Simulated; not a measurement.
# 1T-VClI bilayer, AB: dipole of the cell against applied field, fitted and tested on a withheld row

System: 1T-VClI bilayer, AB, 2 I, 2 V and 2 Cl in the cell. Cell as run: a = 3.898, b = 3.898, c = 27.215 Å, angles 90.0, 90.0, 120.0°, 6 atoms. From the study “1T-VClI bilayer (AB) in a perpendicular field”.

Method: plane-wave DFT, PBE+U-D3(BJ), built-in PAW; response to a field along the normal, atoms held. The program's warnings: stability check not made and xc potential rough in thin density. Semilocal functionals give gaps that are too small, and excitons are not included. Spin-orbit coupling is left out, which matters for the bands of elements this heavy.

The table, with one value held back:

```
applied field (V/Å)  dipole of the cell (e·Å)
               -0.3                   -0.2599
               -0.1                         ?
                  0                   -0.0633
                0.1                    0.0024
                0.5                    0.2657
```

Q: Fit the rows given and predict the dipole of the cell at applied field = -0.1 V/Å.

**Law.** In a weak field the induced dipole is proportional to the field, so the points should lie on a straight line whose intercept is the permanent dipole. In symbols, p = c0 + c1 F, with dipole of the cell in e·Å.

**Fit.** Least squares on 4 rows: the means are 0.075 for F and -0.013775 for the value; the sums about the means are Sxx = 0.3275 and Sxy = 0.215193. So c1 = Sxy/Sxx = 0.657076 and c0 = -0.013775 − c1 × 0.075 = -0.063056.

```
applied field (V/Å)  computed       fit  computed − fit
               -0.3   -0.2599  -0.26018         0.00028
                  0   -0.0633  -0.06306        -0.00024
                0.1    0.0024   0.00265        -0.00025
                0.5    0.2657   0.26548         0.00022
```

The slope, 0.657 e Å²/V, is the response of the cell; times 14.40 eV Å it is a polarisability volume α of 9.46 Å³. Over the cell's area of 13.16 Å², 4πα/A = 9.03 Å, which in a slab model is d (1 − 1/ε).

**Prediction.** At applied field = -0.1 V/Å the law predicts -0.12876 e·Å. The computed value is -0.1288 e·Å, within one unit of its last digit of the prediction. The row lies between fitted rows, so this is an interpolation. The miss is of the size of the rounding of the printed values.

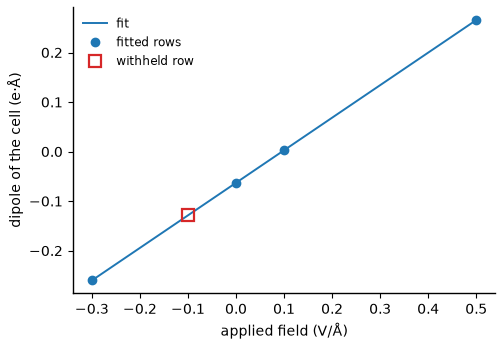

The rows, the fitted law and the withheld row.

Measured cost of this study's runs, whether or not they are used above (PBE+U-D3(BJ), spin-polarised, VICl, 6 atoms, k-mesh 12×12×1, cutoff 420 eV), all on 4 threads of Arm Neoverse V2, shared host:

| run | runs | wall time |
| --- | --- | --- |
| SCF, bands and DOS | 2 | 55 s each |
| SCF and bands | 3 | 47 to 55 s each |

[Logs are printed without paths, hosts, clocks, repeated set-up lines and the standing remarks that a program may print on its own settings, such as how far it seeks lower states.]

[Hosts, paths, dates, database ids (printed as entryN), source tags and the programs' standing remarks are cut or masked in the printed files.]

[Maps of the electrostatic potential energy from the program leave out the sawtooth potential of an applied field or a dipole correction, so their vacuum need not be flat; planar profiles and work functions include it.]
